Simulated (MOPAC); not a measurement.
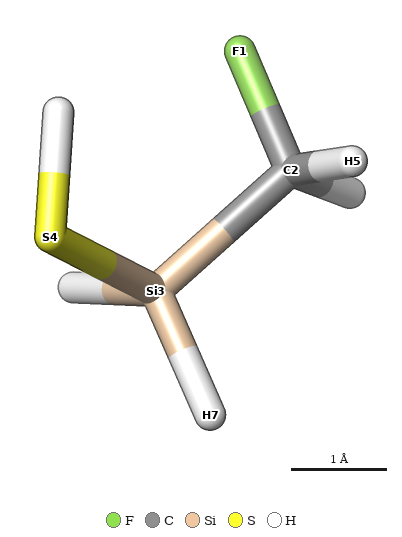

*The starting structure (stick view, seen at a tilt; atoms are numbered from 1 in the order of the input).*

**CH5FSSi: molecular dynamics (part 1 of 2)**

System: CH5FSSi.
Method: PM7, closed shell, dispersion built in, COSMO solvent acetone (MOPAC 23.2.5).

The geometry comes from this level: GFN2-xTB.

### Input (job.py)
```python
from ase.calculators.mopac import MOPAC
import numpy as np
from ase import units
from ase.md.velocitydistribution import MaxwellBoltzmannDistribution, Stationary, ZeroRotation
from ase.md.verlet import VelocityVerlet
from ase import Atoms

atoms = Atoms(
    ['F', 'C', 'Si', 'S', 'H', 'H', 'H', 'H', 'H'],
    positions=[
        [-0.291940, 1.592390, -0.920320],
        [0.694790, 0.853130, -0.296050],
        [0.070290, -0.937720, -0.005970],
        [-1.614080, -0.848730, 1.314740],
        [0.935100, 1.380830, 0.630780],
        [1.566930, 0.885520, -0.951070],
        [1.096370, -1.690770, 0.696290],
        [-0.333930, -1.505300, -1.286290],
        [-2.123530, 0.270650, 0.817900],
    ],
)
mopac = MOPAC(label="job", method="PM7", task="1SCF GRADIENTS EPS=20.5 AUX(PRECISION=6) THREADS=1")
atoms.calc = mopac
MaxwellBoltzmannDistribution(atoms, temperature_K=200, rng=np.random.default_rng(546))
Stationary(atoms)
ZeroRotation(atoms)
dyn = VelocityVerlet(atoms, timestep=0.5 * units.fs, trajectory="opt.traj", logfile="-")
dyn.run(39)
epot = atoms.get_potential_energy()
print("energy / eV: %.6f" % epot)
print("forces (eV/A):")
for sym, f in zip(atoms.get_chemical_symbols(), atoms.get_forces()):
    print(f"{sym:2s} {f[0]:10.5f} {f[1]:10.5f} {f[2]:10.5f}")
print("dipole (e A):", atoms.get_dipole_moment().round(4))
homo, lumo = mopac.get_homo_lumo_levels()
print(f"HOMO {homo:.3f} eV, LUMO {lumo:.3f} eV, gap {lumo - homo:.3f} eV")
print("final positions (A):")
for atom in atoms:
    print(f"{atom.symbol:2s} {atom.x:11.6f} {atom.y:11.6f} {atom.z:11.6f}")
```

Command:
```bash
export ASE_MOPAC_COMMAND="mopac PREFIX.mop > /dev/null 2>&1"
python job.py
```

### Log
```
DeprecationWarning: Use thermalize_momenta
Time[ps]      Etot[eV]     Epot[eV]     Ekin[eV]    T[K]
0.0000          -2.7220      -2.9456       0.2236   192.2
0.0005          -2.7225      -2.9578       0.2353   202.3
0.0010          -2.7227      -2.9687       0.2460   211.5
0.0015          -2.7238      -2.9777       0.2539   218.3
0.0020          -2.7244      -2.9819       0.2575   221.3
0.0025          -2.7250      -2.9809       0.2558   219.9
0.0030          -2.7259      -2.9750       0.2490   214.1
0.0035          -2.7265      -2.9648       0.2383   204.8
0.0040          -2.7268      -2.9522       0.2254   193.7
0.0045          -2.7271      -2.9399       0.2128   182.9
0.0050          -2.7281      -2.9308       0.2027   174.2
0.0055          -2.7294      -2.9264       0.1970   169.3
0.0060          -2.7294      -2.9259       0.1966   169.0
0.0065          -2.7301      -2.9313       0.2012   172.9
0.0070          -2.7317      -2.9413       0.2096   180.1
0.0075          -2.7284      -2.9478       0.2194   188.6
0.0080          -2.7296      -2.9576       0.2280   196.0
0.0085          -2.7289      -2.9615       0.2326   199.9
0.0090          -2.7280      -2.9587       0.2307   198.3
0.0095          -2.7269      -2.9483       0.2215   190.4
0.0100          -2.7263      -2.9316       0.2053   176.5
0.0105          -2.7256      -2.9098       0.1842   158.3
0.0110          -2.7255      -2.8869       0.1614   138.7
0.0115          -2.7240      -2.8649       0.1409   121.1
0.0120          -2.7240      -2.8504       0.1264   108.6
0.0125          -2.7241      -2.8444       0.1203   103.4
0.0130          -2.7247      -2.8481       0.1234   106.1
0.0135          -2.7250      -2.8593       0.1343   115.5
0.0140          -2.7254      -2.8754       0.1500   128.9
0.0145          -2.7258      -2.8921       0.1663   143.0
0.0150          -2.7266      -2.9060       0.1794   154.2
0.0155          -2.7277      -2.9140       0.1863   160.1
0.0160          -2.7287      -2.9143       0.1856   159.6
0.0165          -2.7292      -2.9072       0.1780   153.0
0.0170          -2.7300      -2.8955       0.1655   142.2
0.0175          -2.7296      -2.8811       0.1514   130.2
0.0180          -2.7304      -2.8699       0.1395   119.9
0.0185          -2.7329      -2.8658       0.1329   114.2
0.0190          -2.7324      -2.8664       0.1340   115.2
0.0195          -2.7319      -2.8757       0.1438   123.6
energy / eV: -2.875676
forces (eV/A):
F     0.23726   -0.65456    0.28062
C     1.12300    1.19679   -0.18418
Si    0.28793   -0.18172   -0.95095
S    -0.66874    0.17391   -0.06654
H    -0.40001   -0.33622   -0.54860
H    -0.73195   -0.13344    0.40868
H    -0.57474    0.04772    0.11867
H    -0.22361    0.48818    0.84872
H     0.95086   -0.60067    0.09357
dipole (e A): [ 0.3947  0.0727 -0.2869]
HOMO -9.881 eV, LUMO -1.258 eV, gap 8.623 eV
final positions (A):
F    -0.290250    1.598633   -0.879308
C     0.665143    0.786424   -0.330502
Si    0.067191   -0.922636    0.001122
S    -1.606946   -0.828584    1.305605
H     1.071707    1.307695    0.628477
H     1.601598    0.826332   -1.031016
H     1.295925   -1.555404    0.559224
H    -0.044730   -1.666563   -1.317663
H    -2.602699    0.044992    0.799064
```

### Trajectory as extended XYZ (Å, eV, eV/Å), 40 frames, from step=0 to step=39
```
9
Properties=species:S:1:pos:R:3 step=0 time_fs=0.0 energy=-2.94557
F    -0.2919    1.5924   -0.9203
C     0.6948    0.8531   -0.2960
Si    0.0703   -0.9377   -0.0060
S    -1.6141   -0.8487    1.3147
H     0.9351    1.3808    0.6308
H     1.5669    0.8855   -0.9511
H     1.0964   -1.6908    0.6963
H    -0.3339   -1.5053   -1.2863
H    -2.1235    0.2707    0.8179
9
Properties=species:S:1:pos:R:3 step=1 time_fs=0.5 energy=-2.95776
F    -0.2918    1.5934   -0.9195
C     0.6946    0.8540   -0.2966
Si    0.0701   -0.9394   -0.0052
S    -1.6139   -0.8481    1.3145
H     0.9334    1.3794    0.6304
H     1.5643    0.8787   -0.9578
H     1.1109   -1.6839    0.6934
H    -0.3274   -1.5094   -1.3003
H    -2.1412    0.2722    0.8171
9
Properties=species:S:1:pos:R:3 step=2 time_fs=1.0 energy=-2.96873
F    -0.2916    1.5943   -0.9186
C     0.6942    0.8549   -0.2973
Si    0.0698   -0.9410   -0.0044
S    -1.6137   -0.8475    1.3144
H     0.9325    1.3786    0.6318
H     1.5635    0.8719   -0.9652
H     1.1258   -1.6770    0.6900
H    -0.3203   -1.5135   -1.3140
H    -2.1601    0.2751    0.8161
9
Properties=species:S:1:pos:R:3 step=3 time_fs=1.5 energy=-2.97774
F    -0.2914    1.5952   -0.9177
C     0.6935    0.8556   -0.2981
Si    0.0696   -0.9425   -0.0036
S    -1.6134   -0.8469    1.3142
H     0.9326    1.3783    0.6349
H     1.5644    0.8650   -0.9734
H     1.1407   -1.6703    0.6861
H    -0.3125   -1.5175   -1.3268
H    -2.1800    0.2788    0.8151
9
Properties=species:S:1:pos:R:3 step=4 time_fs=2.0 energy=-2.98192
F    -0.2911    1.5959   -0.9168
C     0.6925    0.8562   -0.2990
Si    0.0693   -0.9439   -0.0029
S    -1.6132   -0.8463    1.3140
H     0.9335    1.3786    0.6393
H     1.5667    0.8582   -0.9819
H     1.1556   -1.6634    0.6816
H    -0.3041   -1.5211   -1.3384
H    -2.2006    0.2829    0.8143
9
Properties=species:S:1:pos:R:3 step=5 time_fs=2.5 energy=-2.98086
F    -0.2908    1.5966   -0.9158
C     0.6913    0.8567   -0.3001
Si    0.0690   -0.9453   -0.0022
S    -1.6129   -0.8458    1.3138
H     0.9353    1.3791    0.6449
H     1.5702    0.8514   -0.9905
H     1.1700   -1.6565    0.6765
H    -0.2949   -1.5241   -1.3482
H    -2.2214    0.2867    0.8138
9
Properties=species:S:1:pos:R:3 step=6 time_fs=3.0 energy=-2.97499
F    -0.2904    1.5971   -0.9147
C     0.6899    0.8570   -0.3013
Si    0.0687   -0.9466   -0.0016
S    -1.6127   -0.8452    1.3135
H     0.9379    1.3799    0.6512
H     1.5744    0.8448   -0.9989
H     1.1839   -1.6494    0.6706
H    -0.2849   -1.5266   -1.3562
H    -2.2423    0.2900    0.8138
9
Properties=species:S:1:pos:R:3 step=7 time_fs=3.5 energy=-2.96477
F    -0.2901    1.5976   -0.9137
C     0.6883    0.8573   -0.3025
Si    0.0685   -0.9478   -0.0010
S    -1.6124   -0.8446    1.3133
H     0.9412    1.3807    0.6579
H     1.5789    0.8384   -1.0067
H     1.1972   -1.6420    0.6641
H    -0.2742   -1.5285   -1.3619
H    -2.2628    0.2921    0.8144
9
Properties=species:S:1:pos:R:3 step=8 time_fs=4.0 energy=-2.95219
F    -0.2897    1.5980   -0.9126
C     0.6867    0.8574   -0.3039
Si    0.0682   -0.9489   -0.0005
S    -1.6122   -0.8439    1.3130
H     0.9451    1.3812    0.6644
H     1.5832    0.8323   -1.0137
H     1.2095   -1.6345    0.6569
H    -0.2627   -1.5296   -1.3653
H    -2.2827    0.2928    0.8158
9
Properties=species:S:1:pos:R:3 step=9 time_fs=4.5 energy=-2.93988
F    -0.2892    1.5984   -0.9115
C     0.6850    0.8575   -0.3053
Si    0.0679   -0.9500    0.0000
S    -1.6120   -0.8432    1.3127
H     0.9494    1.3814    0.6703
H     1.5871    0.8265   -1.0195
H     1.2209   -1.6267    0.6490
H    -0.2506   -1.5300   -1.3663
H    -2.3017    0.2918    0.8179
9
Properties=species:S:1:pos:R:3 step=10 time_fs=5.0 energy=-2.93075
F    -0.2888    1.5987   -0.9103
C     0.6833    0.8574   -0.3067
Si    0.0677   -0.9510    0.0004
S    -1.6118   -0.8425    1.3123
H     0.9541    1.3811    0.6753
H     1.5902    0.8211   -1.0241
H     1.2312   -1.6186    0.6404
H    -0.2378   -1.5297   -1.3650
H    -2.3195    0.2888    0.8209
9
Properties=species:S:1:pos:R:3 step=11 time_fs=5.5 energy=-2.92637
F    -0.2883    1.5989   -0.9092
C     0.6816    0.8571   -0.3082
Si    0.0675   -0.9519    0.0007
S    -1.6117   -0.8417    1.3119
H     0.9590    1.3800    0.6790
H     1.5922    0.8162   -1.0270
H     1.2404   -1.6104    0.6313
H    -0.2246   -1.5289   -1.3615
H    -2.3360    0.2837    0.8247
9
Properties=species:S:1:pos:R:3 step=12 time_fs=6.0 energy=-2.92592
F    -0.2878    1.5991   -0.9080
C     0.6800    0.8568   -0.3097
Si    0.0673   -0.9527    0.0009
S    -1.6115   -0.8408    1.3115
H     0.9640    1.3782    0.6811
H     1.5930    0.8118   -1.0284
H     1.2484   -1.6019    0.6217
H    -0.2110   -1.5275   -1.3560
H    -2.3511    0.2764    0.8293
9
Properties=species:S:1:pos:R:3 step=13 time_fs=6.5 energy=-2.93126
F    -0.2874    1.5992   -0.9068
C     0.6784    0.8563   -0.3112
Si    0.0671   -0.9534    0.0011
S    -1.6115   -0.8399    1.3111
H     0.9690    1.3756    0.6814
H     1.5925    0.8079   -1.0280
H     1.2553   -1.5934    0.6117
H    -0.1972   -1.5258   -1.3487
H    -2.3646    0.2671    0.8347
9
Properties=species:S:1:pos:R:3 step=14 time_fs=7.0 energy=-2.94127
F    -0.2869    1.5993   -0.9056
C     0.6770    0.8556   -0.3126
Si    0.0670   -0.9539    0.0013
S    -1.6114   -0.8390    1.3106
H     0.9739    1.3720    0.6799
H     1.5906    0.8047   -1.0261
H     1.2611   -1.5849    0.6014
H    -0.1832   -1.5238   -1.3400
H    -2.3767    0.2557    0.8408
9
Properties=species:S:1:pos:R:3 step=15 time_fs=7.5 energy=-2.94783
F    -0.2864    1.5994   -0.9043
C     0.6757    0.8548   -0.3140
Si    0.0669   -0.9544    0.0014
S    -1.6114   -0.8380    1.3101
H     0.9787    1.3676    0.6765
H     1.5874    0.8019   -1.0227
H     1.2660   -1.5764    0.5909
H    -0.1693   -1.5218   -1.3304
H    -2.3872    0.2425    0.8474
9
Properties=species:S:1:pos:R:3 step=16 time_fs=8.0 energy=-2.95763
F    -0.2860    1.5994   -0.9031
C     0.6745    0.8538   -0.3153
Si    0.0668   -0.9547    0.0015
S    -1.6115   -0.8371    1.3096
H     0.9833    1.3625    0.6715
H     1.5832    0.7998   -1.0180
H     1.2700   -1.5681    0.5805
H    -0.1556   -1.5200   -1.3203
H    -2.3963    0.2277    0.8544
9
Properties=species:S:1:pos:R:3 step=17 time_fs=8.5 energy=-2.96148
F    -0.2856    1.5994   -0.9019
C     0.6735    0.8527   -0.3166
Si    0.0667   -0.9549    0.0016
S    -1.6115   -0.8361    1.3091
H     0.9877    1.3567    0.6649
H     1.5780    0.7983   -1.0123
H     1.2733   -1.5601    0.5703
H    -0.1422   -1.5186   -1.3102
H    -2.4042    0.2117    0.8615
9
Properties=species:S:1:pos:R:3 step=18 time_fs=9.0 energy=-2.95869
F    -0.2852    1.5994   -0.9007
C     0.6725    0.8513   -0.3177
Si    0.0667   -0.9549    0.0016
S    -1.6116   -0.8351    1.3086
H     0.9919    1.3504    0.6570
H     1.5724    0.7973   -1.0058
H     1.2760   -1.5525    0.5603
H    -0.1293   -1.5178   -1.3006
H    -2.4111    0.1949    0.8688
9
Properties=species:S:1:pos:R:3 step=19 time_fs=9.5 energy=-2.94835
F    -0.2849    1.5995   -0.8995
C     0.6717    0.8498   -0.3188
Si    0.0667   -0.9547    0.0017
S    -1.6116   -0.8341    1.3081
H     0.9960    1.3438    0.6483
H     1.5665    0.7968   -0.9989
H     1.2783   -1.5454    0.5509
H    -0.1170   -1.5178   -1.2920
H    -2.4173    0.1776    0.8758
```

The MOPAC run behind this (9 atoms in its input) took 1.6 s on one thread of AMD EPYC 9R45 (Zen 5). The host was shared with other jobs.
